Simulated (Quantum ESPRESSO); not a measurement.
# MgI2 (invented, fluorite type): band edges, effective masses and transport

How do electrons and holes move in MgI2 (invented, fluorite type)? Find the band edges, their curvature and the transport coefficients against doping.

Calculated with Quantum ESPRESSO 7.5; DFT PBE, scalar-relativistic, plane waves, GBRV ultrasoft pseudopotentials.

## Step 1: Starting point

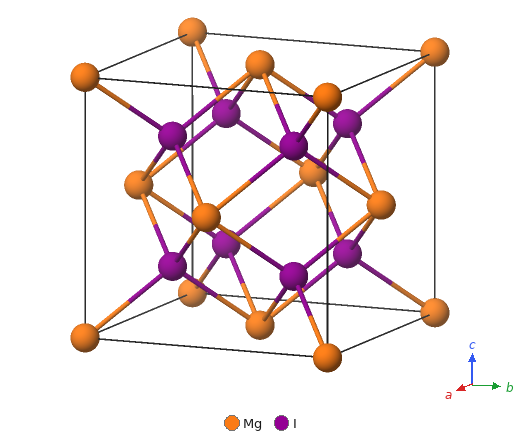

The cell as given, slightly off an axis (magnesium orange, iodine purple). This picture shows the conventional cell, with its axes. Some periodic images of atoms are drawn too.

## Step 2: A first look on a coarse mesh

A cheap first run: it tells metal from semiconductor and sets the mesh and the occupations of what follows.

Input file probe.in:

```
&control
   calculation = 'scf'
   prefix = 'x'
   outdir = './tmp'
   pseudo_dir = './pseudo'
   tprnfor = .true.
   tstress = .true.
   verbosity = 'high'
/
&system
   ibrav = 0
   nat = 3
   ntyp = 2
   ecutwfc = 45.0
   ecutrho = 270.0
   occupations = 'smearing'
   smearing = 'gaussian'
   degauss = 0.01
/
&electrons
   conv_thr = 1.0d-07
   mixing_beta = 0.7
   electron_maxstep = 100
/
ATOMIC_SPECIES
 Mg     24.3050  Mg.upf
 I     126.9045  I.upf
CELL_PARAMETERS angstrom
     0.000000000    3.506590000    3.506590000
     3.506590000    0.000000000    3.506590000
     3.506590000    3.506590000    0.000000000
ATOMIC_POSITIONS crystal
 Mg     0.000000000   0.000000000   0.000000000
 I      0.250000000   0.250000000   0.250000000
 I      0.750000000   0.750000000   0.750000000
K_POINTS automatic
 4 4 4 0 0 0
```

Started as:

```bash
$ OMP_NUM_THREADS=1 mpirun -n 4 pw.x -nk 4 -in probe.in > probe.out
```

Output:

```text
Program PWSCF v.7.5

     This program is part of the open-source Quantum ESPRESSO suite
     for quantum simulation of materials; please cite
         "P. Giannozzi et al., J. Phys.:Condens. Matter 21 395502 (2009);
         "P. Giannozzi et al., J. Phys.:Condens. Matter 29 465901 (2017);
         "P. Giannozzi et al., J. Chem. Phys. 152 154105 (2020);
     in publications or presentations arising from this work. More details at

     Message from routine setup:
     using ibrav=0 with symmetry is DISCOURAGED, use correct ibrav instead

     G-vector sticks info
     --------------------
     sticks:   dense  smooth     PW     G-vecs:    dense   smooth      PW
     Sum        1639    1075    313                43655    23589    3719

     Using Slab Decomposition

     bravais-lattice index     =            0
     lattice parameter (alat)  =       9.3713  a.u.
     unit-cell volume          =     581.9445 (a.u.)^3
     number of atoms/cell      =            3
     number of atomic types    =            2
     number of electrons       =        24.00
     number of Kohn-Sham states=           16
     kinetic-energy cutoff     =      45.0000  Ry
     charge density cutoff     =     270.0000  Ry
     scf convergence threshold =      1.0E-07
     mixing beta               =       0.7000
     number of iterations used =            8  plain     mixing
     Exchange-correlation= SLA  PW   PBE  PBE
                           (   1   4   3   4   0   0   0)

     celldm(1)=   9.371279  celldm(2)=   0.000000  celldm(3)=   0.000000
     celldm(4)=   0.000000  celldm(5)=   0.000000  celldm(6)=   0.000000

     crystal axes: (cart. coord. in units of alat)
               a(1) = (   0.000000   0.707107   0.707107 )
               a(2) = (   0.707107   0.000000   0.707107 )
               a(3) = (   0.707107   0.707107   0.000000 )

     reciprocal axes: (cart. coord. in units 2 pi/alat)
               b(1) = ( -0.707107  0.707107  0.707107 )
               b(2) = (  0.707107 -0.707107  0.707107 )
               b(3) = (  0.707107  0.707107 -0.707107 )

     PseudoPot. # 1 for Mg read from file:
     ./pseudo/Mg.upf
     Pseudo is Ultrasoft, Zval = 10.0
     Using radial grid of  821 points,  7 beta functions with:
                l(1) =   0
                l(2) =   0
                l(3) =   0
                l(4) =   1
                l(5) =   1
                l(6) =   2
                l(7) =   2
     Q(r) pseudized with  8 coefficients,  rinner =    1.200   1.200   1.200
                                                       1.200   1.200

     PseudoPot. # 2 for I  read from file:
     ./pseudo/I.upf
     Pseudo is Ultrasoft + core correction, Zval =  7.0
     Using radial grid of  893 points,  6 beta functions with:
                l(1) =   0
                l(2) =   0
                l(3) =   1
                l(4) =   1
                l(5) =   2
                l(6) =   2
     Q(r) pseudized with  8 coefficients,  rinner =    1.500   1.500   1.500
                                                       1.500   1.500

     atomic species   valence    mass     pseudopotential
     Mg               10.00    24.30500     Mg( 1.00)
     I                 7.00   126.90450     I ( 1.00)

     48 Sym. Ops., with inversion, found

                                    s                        frac. trans.

      isym =  1     identity

 cryst.   s( 1) = (     1          0          0      )
                  (     0          1          0      )
                  (     0          0          1      )

 cart.    s( 1) = (  1.0000000 -0.0000000  0.0000000 )
                  ( -0.0000000  1.0000000  0.0000000 )
                  ( -0.0000000  0.0000000  1.0000000 )

      isym =  2     180 deg rotation - cart. axis [0,0,1]

 cryst.   s( 2) = (     0          1         -1      )
                  (     1          0         -1      )
                  (     0          0         -1      )

 cart.    s( 2) = ( -1.0000000  0.0000000  0.0000000 )
                  (  0.0000000 -1.0000000  0.0000000 )
                  (  0.0000000 -0.0000000  1.0000000 )

      isym =  3     180 deg rotation - cart. axis [0,1,0]

 cryst.   s( 3) = (     0         -1          1      )
                  (     0         -1          0      )
                  (     1         -1          0      )

 cart.    s( 3) = ( -1.0000000 -0.0000000 -0.0000000 )
                  (  0.0000000  1.0000000 -0.0000000 )
                  (  0.0000000  0.0000000 -1.0000000 )

      isym =  4     180 deg rotation - cart. axis [1,0,0]

 cryst.   s( 4) = (    -1          0          0      )
                  (    -1          0          1      )
                  (    -1          1          0      )

 cart.    s( 4) = (  1.0000000  0.0000000 -0.0000000 )
                  ( -0.0000000 -1.0000000 -0.0000000 )
                  ( -0.0000000 -0.0000000 -1.0000000 )

      isym =  5     180 deg rotation - cart. axis [1,1,0]

 cryst.   s( 5) = (    -1          0          1      )
[...]
cart.    s( 5) = ( -0.0000000  1.0000000 -0.0000000 )
[...]
isym =  6     180 deg rotation - cart. axis [1,-1,0]

 cryst.   s( 6) = (     0         -1          0      )
[...]
cart.    s( 6) = (  0.0000000 -1.0000000 -0.0000000 )
[...]
isym =  7      90 deg rotation - cart. axis [0,0,-1]

 cryst.   s( 7) = (     0          1          0      )
[...]
cart.    s( 7) = (  0.0000000  1.0000000  0.0000000 )
[...]
isym =  8      90 deg rotation - cart. axis [0,0,1]

 cryst.   s( 8) = (     1          0         -1      )
[...]
cart.    s( 8) = ( -0.0000000 -1.0000000  0.0000000 )
[...]
isym =  9     180 deg rotation - cart. axis [1,0,1]

 cryst.   s( 9) = (    -1          1          0      )
[...]
cart.    s( 9) = (  0.0000000  0.0000000  1.0000000 )
[...]
isym = 10     180 deg rotation - cart. axis [-1,0,1]

 cryst.   s(10) = (     0          0         -1      )
[...]
cart.    s(10) = ( -0.0000000  0.0000000 -1.0000000 )
[...]
isym = 11      90 deg rotation - cart. axis [0,1,0]

 cryst.   s(11) = (     0          0          1      )
[...]
cart.    s(11) = ( -0.0000000 -0.0000000  1.0000000 )
[...]
isym = 12      90 deg rotation - cart. axis [0,-1,0]

 cryst.   s(12) = (     1         -1          0      )
[...]
------------------
     ethr =  1.22E-09,  avg # of iterations =  2.4

     End of self-consistent calculation

          k = 0.0000 0.0000 0.0000 (  2975 PWs)   bands (ev):

   -70.4601 -37.2196 -37.2196 -37.2196  -7.5414  -4.9549   2.7258   2.7258
     2.7258   5.2215   5.2215   5.2215   7.8949   9.1952   9.1952   9.1952

     occupation numbers
     1.0000   1.0000   1.0000   1.0000   1.0000   1.0000   1.0000   1.0000
     1.0000   1.0000   1.0000   1.0000   0.0000   0.0000   0.0000   0.0000

          k = 0.1768 0.1768-0.1768 (  2953 PWs)   bands (ev):

   -70.4600 -37.2197 -37.2196 -37.2196  -7.2093  -5.3893   2.6433   2.8651
     2.8651   4.0510   4.4977   4.4977   9.0215   9.9892   9.9892  10.6715

     occupation numbers
     1.0000   1.0000   1.0000   1.0000   1.0000   1.0000   1.0000   1.0000
     1.0000   1.0000   1.0000   1.0000   0.0000   0.0000   0.0000   0.0000

          k =-0.3536-0.3536 0.3536 (  2938 PWs)   bands (ev):

   -70.4600 -37.2198 -37.2196 -37.2196  -6.3644  -6.3339   2.5109   3.3056
     3.3056   3.4149   3.5872   3.5872   9.9826  11.8194  11.8194  12.5489

     occupation numbers
     1.0000   1.0000   1.0000   1.0000   1.0000   1.0000   1.0000   1.0000
     1.0000   1.0000   1.0000   1.0000   0.0000   0.0000   0.0000   0.0000

          k = 0.3536 0.0000 0.0000 (  2906 PWs)   bands (ev):

   -70.4600 -37.2197 -37.2196 -37.2196  -7.1331  -5.4058   2.1384   2.1384
     2.2471   4.4478   5.6394   5.6394   7.7825   9.9096  11.0398  11.0398

     occupation numbers
     1.0000   1.0000   1.0000   1.0000   1.0000   1.0000   1.0000   1.0000
     1.0000   1.0000   1.0000   1.0000   0.0000   0.0000   0.0000   0.0000

          k =-0.1768-0.5303 0.5303 (  2975 PWs)   bands (ev):

[...]
occupation numbers
[...]
k = 0.0000-0.3536 0.3536 (  2968 PWs)   bands (ev):

[...]
occupation numbers
[...]
k =-0.7071 0.0000 0.0000 (  2954 PWs)   bands (ev):

   -70.4600 -37.2198 -37.2197 -37.2197  -6.6166  -5.7735   0.3869   1.6935
     1.6935   6.0942   6.0942   6.8541   7.2035  11.2073  13.1561  13.5045

     occupation numbers
     1.0000   1.0000   1.0000   1.0000   1.0000   1.0000   1.0000   1.0000
     1.0000   1.0000   1.0000   0.9653   0.0347   0.0000   0.0000   0.0000

          k =-0.7071 0.3536 0.0000 (  2996 PWs)   bands (ev):

   -70.4601 -37.2197 -37.2197 -37.2197  -6.2397  -6.2397   0.6612   1.2416
     3.4688   3.4688   6.3412   6.5508   8.6127  10.1361  12.5017  12.5017

     occupation numbers
     1.0000   1.0000   1.0000   1.0000   1.0000   1.0000   1.0000   1.0000
     1.0000   1.0000   1.0000   1.0000   0.0000   0.0000   0.0000   0.0000

     the Fermi energy is     7.0288 ev

!    total energy              =    -256.72509770 Ry
     estimated scf accuracy    <          7.0E-09 Ry
     smearing contrib. (-TS)   =      -0.00010178 Ry
     internal energy E=F+TS    =    -256.72499592 Ry

     The total energy is F=E-TS. E is the sum of the following terms:
     one-electron contribution =    -109.57136637 Ry
     hartree contribution      =      60.33419702 Ry
     xc contribution           =    -113.98902855 Ry
     ewald contribution        =     -93.49879803 Ry

     convergence has been achieved in   6 iterations

     Forces acting on atoms (cartesian axes, Ry/au):

     atom    1 type  1   force =     0.00000000   -0.00000000    0.00000000
     atom    2 type  2   force =     0.00000000    0.00000000    0.00000000
     atom    3 type  2   force =     0.00000000    0.00000000    0.00000000
     The non-local contrib.  to forces
     atom    1 type  1   force =    -0.00000000   -0.00000000    0.00000000
     atom    2 type  2   force =    -0.00000000   -0.00000000    0.00000000
     atom    3 type  2   force =     0.00000000    0.00000000   -0.00000000
     The ionic contribution  to forces
     atom    1 type  1   force =     0.00000000    0.00000000    0.00000000
     atom    2 type  2   force =     0.00000000   -0.00000000    0.00000000
     atom    3 type  2   force =    -0.00000000    0.00000000    0.00000000
     The local contribution  to forces
     atom    1 type  1   force =     0.00000000    0.00000000    0.00000000
     atom    2 type  2   force =    -0.00000000   -0.00000000   -0.00000000
     atom    3 type  2   force =    -0.00000000   -0.00000000   -0.00000000
     The core correction contribution to forces
     atom    1 type  1   force =     0.00000000    0.00000000    0.00000000
     atom    2 type  2   force =    -0.00000000    0.00000000   -0.00000000
     atom    3 type  2   force =     0.00000000   -0.00000000   -0.00000000
     The Hubbard contrib.    to forces
     atom    1 type  1   force =     0.00000000    0.00000000    0.00000000
     atom    2 type  2   force =     0.00000000    0.00000000    0.00000000
     atom    3 type  2   force =     0.00000000    0.00000000    0.00000000
     The SCF correction term to forces
     atom    1 type  1   force =    -0.00000000    0.00000000   -0.00000000
     atom    2 type  2   force =     0.00000000   -0.00000000   -0.00000000
     atom    3 type  2   force =    -0.00000000    0.00000000    0.00000000

     Total force =     0.000000     Total SCF correction =     0.000000

     Computing stress (Cartesian axis) and pressure

          total   stress  (Ry/bohr**3)                   (kbar)     P=       99.47
   0.00067615  -0.00000000   0.00000000           99.47       -0.00        0.00
   0.00000000   0.00067615   0.00000000            0.00       99.47        0.00
   0.00000000   0.00000000   0.00067615            0.00        0.00       99.47

     kinetic stress (kbar)   4931.42      0.00      0.00
                                0.00   4931.42      0.00
                                0.00      0.00   4931.42

     local   stress (kbar)  -4628.78     -0.00     -0.00
                               -0.00  -4628.78     -0.00
                               -0.00     -0.00  -4628.78

     nonloc. stress (kbar)   5287.44      0.00      0.00
                               -0.00   5287.44      0.00
                                0.00      0.00   5287.44

     hartree stress (kbar)   5083.80     -0.00      0.00
                               -0.00   5083.80      0.00
                                0.00      0.00   5083.80

     exc-cor stress (kbar)  19228.63     -0.00      0.00
                               -0.00  19228.63     -0.00
                                0.00     -0.00  19228.63

     corecor stress (kbar) -21924.77      0.00     -0.00
                                0.00 -21924.77      0.00
                               -0.00      0.00 -21924.77

     ewald   stress (kbar)  -7878.27      0.00     -0.00
                                0.00  -7878.27      0.00
                               -0.00      0.00  -7878.27

     hubbard stress (kbar)      0.00      0.00      0.00
                                0.00      0.00      0.00
                                0.00      0.00      0.00

     DFT-D   stress (kbar)      0.00      0.00      0.00
[...]
XDM     stress (kbar)      0.00      0.00      0.00
[...]
dft-nl  stress (kbar)      0.00      0.00      0.00
                                0.00      0.00      0.00
                                0.00      0.00      0.00

     TS-vdW  stress (kbar)      0.00      0.00      0.00
                                0.00      0.00      0.00
                                0.00      0.00      0.00

     MDB     stress (kbar)      0.00      0.00      0.00
                                0.00      0.00      0.00
                                0.00      0.00      0.00

     3D-RISM stress (kbar)      0.00      0.00      0.00
                                0.00      0.00      0.00
                                0.00      0.00      0.00

     Writing all to output data dir ./tmp/x.save/ :
     XML data file, charge density, pseudopotentials, collected wavefunctions

   JOB DONE.
```

Wall time 4.8 s (4 MPI ranks of Arm Neoverse V1, shared host); peak memory 0.1 GiB.

A gap read on the k-mesh alone can miss the band edges.

Numbers from this step:

```yaml
free_energy: -3492.9229 eV
energy_per_atom: -1164.3074 eV
volume_per_atom: 28.75 Å³
pressure: 9.947 GPa
gap_on_the_ground_state_mesh: 0.3494 eV
```

The cell starts compressed (9.9 GPa), and the mesh shows a gap of 0.35 eV.

[end of part 1 of 6]

[Launcher and loader lines and one remark on files are left out of these logs.]

[Logs are printed without paths, hosts, clocks, repeated set-up lines and the standing remarks that a program may print on its own settings, such as how far it seeks lower states.]

[Hosts, paths, dates, database ids (printed as entryN), source tags and the programs' standing remarks are cut or masked in the printed files.]
